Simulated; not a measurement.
## Band-structure calculation, with input and output: GaN

- system: GaN (2 atoms in the cell)
- method: DFT, PBEsol, PAW with the program's default frozen-core files, scalar-relativistic, no spin polarisation

It belongs to a series of runs on one base structure; here: volume scaled by 1, PAW files.

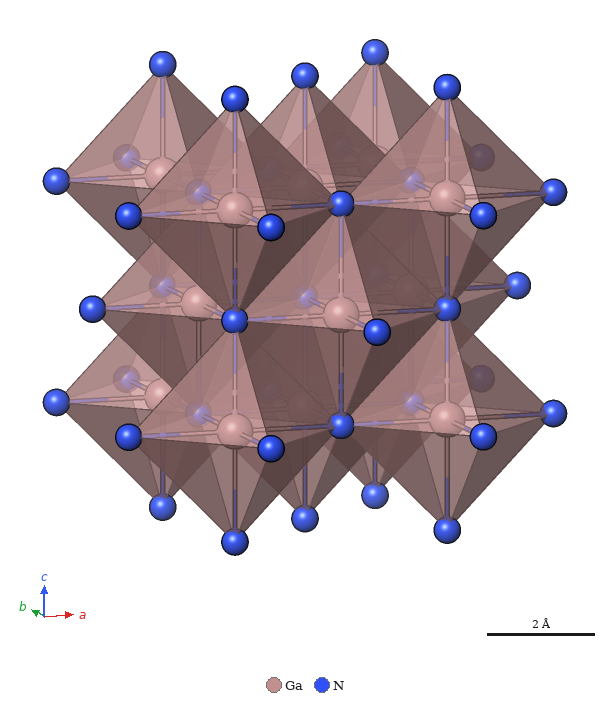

**Figure 1.** The input geometry (polyhedral view of the cell 4 times as large as that of the calculation, set on its symmetry axes, seen slightly off an axis; polyhedra are completed across the faces of the cell).

Input file
```yaml
crystal:
  lattice:
    - [0.0, 2.1097702465, 2.1097702465]
    - [2.1097702465, 0.0, 2.1097702465]
    - [2.1097702465, 2.1097702465, 0.0]
  atoms:
    - { symbol: Ga, position: [0.0, 0.0, 0.0] }
    - { symbol: "N", position: [0.5, 0.5, 0.5] }
kpoints:
  mp_grid: { grid: [17, 17, 17] }
  band_path:
    path:
      - [0.0, 0.0, 0.0]
      - [0.5, 0.0, 0.5]
      - [0.625, 0.25, 0.625]
      - [0.375, 0.375, 0.75]
      - [0.0, 0.0, 0.0]
      - [0.5, 0.5, 0.5]
      - [0.5, 0.25, 0.75]
      - [0.5, 0.0, 0.5]
    npoints: 8
scf:
  occupations: { method: fermi_dirac, width: 0.05 }
hamiltonian:
  xc: pbesol
  pseudopotentials: { kind: paw }
output:
  forces: true
  stress: true
  eigenvalues: true
  populations: true
  dos: { projected: true, de: 0.2, e_range: [-14, 8] }
```

Run on 1 thread of Arm Neoverse V1, 112 GiB of memory available, shared host.

Command:
```bash
dft run input.yaml --threads 1 --pin off --max-ram 2048MiB --backend cpu --events-out ev --progress --plain --runs-dir out
```

The program's output
```
Engine: dft, aarch64-unknown-linux-gnu
Pseudopotentials: kind: paw
Pseudopotential: Ga, paw, valence charge 13, recommended cutoff 420 eV (normal), Ga.paw
Pseudopotential: N, paw, valence charge 5, recommended cutoff 420 eV (normal), N.paw
Functional definition: PBEsol
  exchange = pbesol_x
  correlation = pbesol_c
Crystal: 2 atoms, lattice volume = 18.782 Å³
Basis set: ecut = 420 eV, 339 PW (Γ), exchange–correlation on 40×40×40 points (8 copies of the dense FFT grid, shifted against one another)
Bands: 13, of which v1, the nominal top of the filled ones, is band 9 counted from 1 (8 counted from 0)
Symmetry: 48 space group operations
Space group: Fm-3m (ITA 225), of the structure as read, at distance tolerance 2.7e-5 Å
k-points: 165 of 4913
Non-local potential: Ga, projectors of the file, l = 0: 2, l = 1: 2, l = 2: 3, l = 3: 1
Non-local potential: N, projectors of the file, l = 0: 2, l = 1: 2, l = 2: 1
PAW form: soft (Blöchl's): semilocal exchange-correlation on the pseudo side does not see the compensation charge
PAW frozen core: Ga, regenerated for the run's functional, and the local potential with it (the file was generated under x = pbe(κ = 0.804, μ = 0.2195149727645171), c = pbe(β = 0.06672455060314922))
PAW frozen core: N, regenerated for the run's functional, and the local potential with it (the file was generated under x = pbe(κ = 0.804, μ = 0.2195149727645171), c = pbe(β = 0.06672455060314922))
PAW one-centre angular grid: Ga, 590 points (default); XC on 64 Gauss nodes
PAW one-centre angular grid: N, 110 points (default); XC on 64 Gauss nodes
Initial density: superposition of atomic densities (neutral atoms: chi_scale 0, normalization atom), corrected by the library's trained network
Initial wavefunctions: pseudopotential atomic-orbital guess
Functional: x = pbesol(κ = 0.804, μ = 0.12345679012345678), c = pbesol(β = 0.046)
SCF iter   1: F=—  HF=-4122.000737 eV  |F-HF|=—  |Δ(HF+E_count)|=         —  Δρ=1.35e-2  dr2=3.24e-2  ethr=1.77e-3  ⟨swp⟩=4.4  Hψ=11064  notcnv=0
preconditioner: auto → none  [insulator: Δε(μ)=0.443 eV  Ē_g=19.300 eV  σ=0.050 eV  W_gap=0.96  n_scr=8 (ndim 8)  ℏωp=36.4 eV  f_vac=0.000  D(μ)=0.00/eV (n_scr^D=0)  ε∞_Penn≈4.5]
SCF iter   2: F=—  HF=-4121.992205 eV  |F-HF|=—  |Δ(HF+E_count)|=   8.53e-3  Δρ=4.96e-3  dr2=5.02e-3  ethr=1.80e-4  ⟨swp⟩=2.0  Hψ=4104  notcnv=0
SCF iter   3: F=—  HF=-4121.990888 eV  |F-HF|=—  |Δ(HF+E_count)|=   1.32e-3  Δρ=1.13e-3  dr2=9.59e-5  ethr=2.79e-5  ⟨swp⟩=2.1  Hψ=3314  notcnv=0
SCF iter   4: F=—  HF=-4121.990798 eV  |F-HF|=—  |Δ(HF+E_count)|=   8.97e-5  Δρ=3.61e-4  dr2=8.89e-6  ethr=5.33e-7  ⟨swp⟩=2.1  Hψ=3394  notcnv=0
iter 5 did not close the SCF: its close was put off for the readings that it lacked (scf_convergence_deferred on its scf_iter line)
SCF iter   5: F=-4121.990795 eV  HF=-4121.990795 eV  |F-HF|=1.79e-8  |Δ(HF+E_count)|=   2.81e-6  Δρ=2.85e-5  dr2=8.74e-8  ethr=4.94e-8  ⟨swp⟩=2.0  Hψ=3521  notcnv=0
SCF iter   6: F=-4121.990795 eV  HF=-4121.990795 eV  |F-HF|=2.54e-10  |Δ(HF+E_count)|=   1.31e-8  Δρ=3.86e-6  dr2=1.01e-9  ethr=4.86e-10  ⟨swp⟩=2.7  Hψ=7540  notcnv=0
SCF 1 converged in 6 iterations: F = -4121.990795 eV  dr2 = 1.01e-9
  greatest PAW one-centre occupation: 0.997 electrons in one spin orbital (limit 2), on the Ga atom at site 0 (counted from 0), in its partial waves of l = 2
NSCF: frozen V_eff on 57 k-points
SCF converged after 6 iterations
Free energy (F): -4121.990795 eV
Harris-Foulkes:  -4121.990795 eV  (|F-HF|=2.54e-10)
Internal energy: -4121.990781 eV  (E = F + TS)
E sigma→0 (E₀):  -4121.990788 eV
Entropy (-TS):   -0.000014 eV (-0.007 meV/atom)
Fermi energy:    13.508699 eV
--- Per-component energies (eV) ---
  E_band       = 46.765517
  E_kinetic    = 247.915562
  E_local      = -1662.824480  (includes V_loc(G=0)·N_el)
  E_nonlocal   = 478.189038
  E_hartree    = 780.422514
  E_xc         = -127.665393
  E_vxc        = -134.022669  (∫ρ·V_xc dr)
  E_paw        = -2079.499303  (= ΣΔE_a)
  E_vpaw       = -443.337481  (= ΣTr[D̂ρ^β])
  E_aug_tail   = -0.000125  (compensation charges beyond the density's cutoff)
  E_ewald      = -1759.419671
  E_core_change = 0.891077  (= ΣΔE_core)
  E_smearing   = -0.000014  (= −TS)
  E_closure    = 0.000000  (closes the sum)
  Σ components = -4121.990795   (vs F -4121.990795, Δ=0.00e0)
--- Forces (eV/Å), atoms counted from 1 ---
  atom   1  Ga    -0.00000000     0.00000000     0.00000000
  atom   2  N      0.00000000     0.00000000    -0.00000000
  max |Σ_I F_I| component: 2.56e-30 eV/Å
--- Stress (GPa, compression-positive) ---
       -0.005094      -0.000000      -0.000000
        0.000000      -0.005094      -0.000000
        0.000000      -0.000000      -0.005094
  P = ⅓ Tr σ = -0.0051 GPa (-0.051 kbar)
--- Band table (eV; the first three rows and the last of 165) ---
  k-point 0: bands = ["-4.2187", "-0.8896", "-0.8896", "-0.8896", "-0.7917", "-0.7917", "12.6149", "12.6149", "12.6149", "15.4179", "27.6629", "27.6629", "27.6629"]
  k-point 1: bands = ["-4.1502", "-0.8925", "-0.8853", "-0.8853", "-0.7971", "-0.7971", "12.1281", "12.6228", "12.6228", "15.8281", "26.3765", "27.4377", "27.4377"]
  k-point 2: bands = ["-3.9469", "-0.9006", "-0.8788", "-0.8788", "-0.8069", "-0.8069", "11.0927", "12.6459", "12.6459", "16.6199", "24.8668", "26.6616", "26.6616"]
  k-point 164: bands = ["-2.2930", "-0.9065", "-0.8833", "-0.8517", "-0.6054", "1.9036", "7.3554", "7.9155", "8.7253", "18.2224", "22.7456", "23.2107", "23.8354"]
--- Löwdin populations: 2 sites ---
  site symbol       q [e]
     0     Ga     12.2139
     1      N      5.7418
  spilling = 0.002462 (of n_electrons = 18.000000)
```

File dos.tsv
```
# E-E_F[eV]	g_bin_mean(E)[states/eV]	N(E)
# format = dft-dos/2
# fermi_ev = 13.508699
# fermi_mp_grid = 17 17 17
# fermi_mp_shift = 0 0 0
# g_bin_mean(E): the states in a bin one row spacing wide, centred on E, divided by that spacing. States that the method places at a single energy (under output.dos.method: tetrahedron, those of a tetrahedron whose four corners have one energy) are counted whole in the row whose bin holds that energy (on the edge of two bins, in the lower row). The sum of g_bin_mean over a run of rows, times the row spacing, is the number of states from half a spacing under the first of them to half a spacing over the last (a plain sum, not the trapezoid rule).
-14.000000	1.024391e0	1.047763e1
-13.800000	7.780399e-1	1.064955e1
-13.600000	6.728766e-1	1.079291e1
-13.400000	6.330402e-1	1.092323e1
-13.200000	5.972655e-1	1.104582e1
-13.000000	5.794230e-1	1.116331e1
-12.800000	5.626429e-1	1.127753e1
-12.600000	5.493517e-1	1.138858e1
-12.400000	5.419854e-1	1.149767e1
-12.200000	5.333918e-1	1.160509e1
-12.000000	5.364446e-1	1.171210e1
-11.800000	5.448442e-1	1.181858e1
-11.600000	4.916937e-1	1.192917e1
-11.400000	1.353495e-1	1.199669e1
-11.200000	0.000000e0	1.200000e1
-11.000000	0.000000e0	1.200000e1
-10.800000	0.000000e0	1.200000e1
-10.600000	0.000000e0	1.200000e1
-10.400000	0.000000e0	1.200000e1
-10.200000	0.000000e0	1.200000e1
-10.000000	0.000000e0	1.200000e1
-9.800000	0.000000e0	1.200000e1
-9.600000	0.000000e0	1.200000e1
-9.400000	0.000000e0	1.200000e1
-9.200000	0.000000e0	1.200000e1
-9.000000	0.000000e0	1.200000e1
-8.800000	0.000000e0	1.200000e1
-8.600000	9.569718e-2	1.200550e1
-8.400000	2.102271e-1	1.203861e1
-8.200000	2.811289e-1	1.208729e1
-8.000000	3.401318e-1	1.215022e1
-7.800000	3.977312e-1	1.222356e1
-7.600000	4.705297e-1	1.230967e1
-7.400000	6.152549e-1	1.241614e1
-7.200000	7.954823e-1	1.255629e1
-7.000000	1.196433e0	1.274523e1
-6.800000	1.298555e0	1.301556e1
-6.600000	8.173435e-1	1.323412e1
-6.400000	5.453748e-1	1.336394e1
-6.200000	3.884683e-1	1.345376e1
-6.000000	3.718144e-1	1.352576e1
-5.800000	4.139628e-1	1.360642e1
-5.600000	5.190484e-1	1.369567e1
-5.400000	5.272418e-1	1.380372e1
-5.200000	5.301159e-1	1.391020e1
-5.000000	5.418782e-1	1.401638e1
-4.800000	5.774592e-1	1.412709e1
-4.600000	6.085767e-1	1.424748e1
-4.400000	6.153539e-1	1.436901e1
-4.200000	6.607466e-1	1.449690e1
-4.000000	6.885886e-1	1.463212e1
-3.800000	7.463494e-1	1.477417e1
-3.600000	8.331354e-1	1.493077e1
-3.400000	9.674677e-1	1.511326e1
-3.200000	9.236458e-1	1.530317e1
-3.000000	9.580480e-1	1.549140e1
-2.800000	9.346630e-1	1.568150e1
-2.600000	9.320522e-1	1.586625e1
-2.400000	9.524824e-1	1.605618e1
-2.200000	9.403023e-1	1.624519e1
-2.000000	9.633054e-1	1.643464e1
-1.800000	9.647349e-1	1.662801e1
-1.600000	9.762940e-1	1.682082e1
-1.400000	1.002033e0	1.701971e1
-1.200000	1.018235e0	1.722128e1
-1.000000	1.049090e0	1.742881e1
-0.800000	1.099174e0	1.764207e1
-0.600000	1.052273e0	1.787616e1
-0.400000	1.795705e-1	1.799818e1
-0.200000	0.000000e0	1.800000e1
0.000000	0.000000e0	1.800000e1
0.200000	6.522732e-4	1.800000e1
0.400000	1.412517e-2	1.800108e1
0.600000	3.288077e-2	1.800580e1
0.800000	4.448484e-2	1.801377e1
1.000000	5.557328e-2	1.802368e1
1.200000	6.843426e-2	1.803605e1
1.400000	8.148860e-2	1.805107e1
1.600000	9.396541e-2	1.806861e1
1.800000	1.070119e-1	1.808869e1
2.000000	1.219188e-1	1.811147e1
2.200000	1.423588e-1	1.813778e1
2.400000	1.635617e-1	1.816846e1
2.600000	1.835135e-1	1.820312e1
2.800000	2.063521e-1	1.824202e1
3.000000	2.322251e-1	1.828581e1
3.200000	2.599571e-1	1.833500e1
3.400000	2.892019e-1	1.838984e1
3.600000	3.227704e-1	1.845091e1
3.800000	3.627856e-1	1.851929e1
4.000000	4.098345e-1	1.859636e1
4.200000	4.674212e-1	1.868372e1
4.400000	5.853831e-1	1.878609e1
4.600000	8.311456e-1	1.892499e1
4.800000	1.047627e0	1.912061e1
5.000000	9.604979e-1	1.932250e1
5.200000	1.004634e0	1.951490e1
5.400000	7.658925e-1	1.970032e1
5.600000	5.422450e-1	1.983568e1
5.800000	2.977353e-1	1.991373e1
6.000000	1.678424e-1	1.995767e1
6.200000	1.164724e-1	1.998568e1
6.400000	1.217114e-1	2.000262e1
6.600000	3.077170e-1	2.004456e1
6.800000	6.105574e-1	2.013851e1
7.000000	6.289131e-1	2.026753e1
7.200000	6.249963e-1	2.039163e1
7.400000	6.969736e-1	2.052158e1
7.600000	7.691122e-1	2.066956e1
7.800000	8.570101e-1	2.083134e1
8.000000	9.834852e-1	2.101340e1
```

File populations.tsv
```
# site	symbol	l	j	q
# orbitals = lowdin
# n_electrons = 18.000000
# spilling = 0.002462
0	Ga	0_4S	-	0.772320
0	Ga	1_4P	-	1.452495
0	Ga	2_3D	-	9.989045
1	N	0_2S	-	1.465182
1	N	1_2P	-	4.276636
```

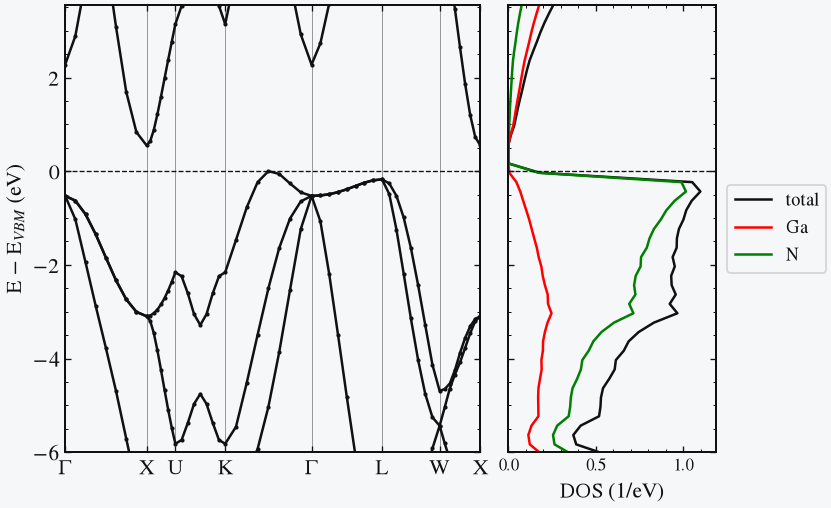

**Figure 2.** Band structure along Γ–X–U–K–Γ–L–W–X and density of states (projected on Löwdin-orthogonalised atomic shells), with energies from the valence-band top. There is a gap of 0.55 eV on this path, indirect, from between K and Γ to X.

Summary

- outcome: converged
- space group (tolerance 0.01 Å): Fm-3m (225)
- electrons treated: 18
- free energy: −4121.9908 eV
- Fermi energy: 13.509 eV
- pressure: −0.01 GPa
- electronic character: gap of 0.55 eV
- largest force (length of the vector): under 0.001 eV/Å
- wall time: 4 s
- peak memory: 0.31 GiB
